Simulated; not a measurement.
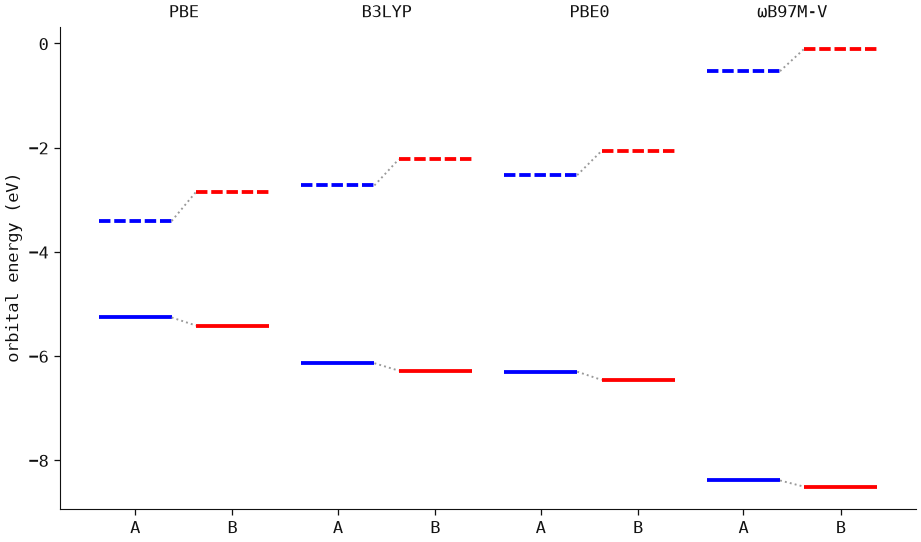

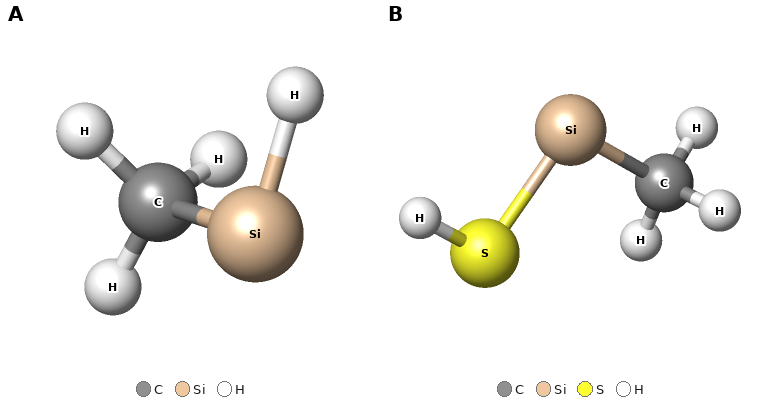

One change: A, CH₄Si (SMILES C[SiH]), becomes B, CH₄SSi (SMILES C[Si]S). H on Si is replaced by SH. HOMO (solid) and LUMO (dashed) computed in def2-TZVPP at PBE0-D4/def2-TZVP geometries, both minima by their frequencies, gas phase.

Question: What does the change do to HOMO and LUMO?

Answer: PBE: the HOMO falls by 0.15 eV, the LUMO rises by 0.56 eV, and the separation goes from 1.85 to 2.56 eV. B3LYP: the HOMO falls by 0.14 eV, the LUMO rises by 0.50 eV, and the separation goes from 3.41 to 4.06 eV. PBE0: the HOMO falls by 0.16 eV, the LUMO rises by 0.47 eV, and the separation goes from 3.77 to 4.40 eV. ωB97M-V: the HOMO falls by 0.12 eV, the LUMO rises by 0.43 eV, and the separation goes from 7.86 to 8.41 eV.

Question: Do the functionals agree on the effect?

Answer: They agree on the direction for both levels; the HOMO shift lies between −0.16 and −0.12 eV and the LUMO shift between 0.43 and 0.56 eV, while the separations themselves differ by up to 6.0 eV between functionals.
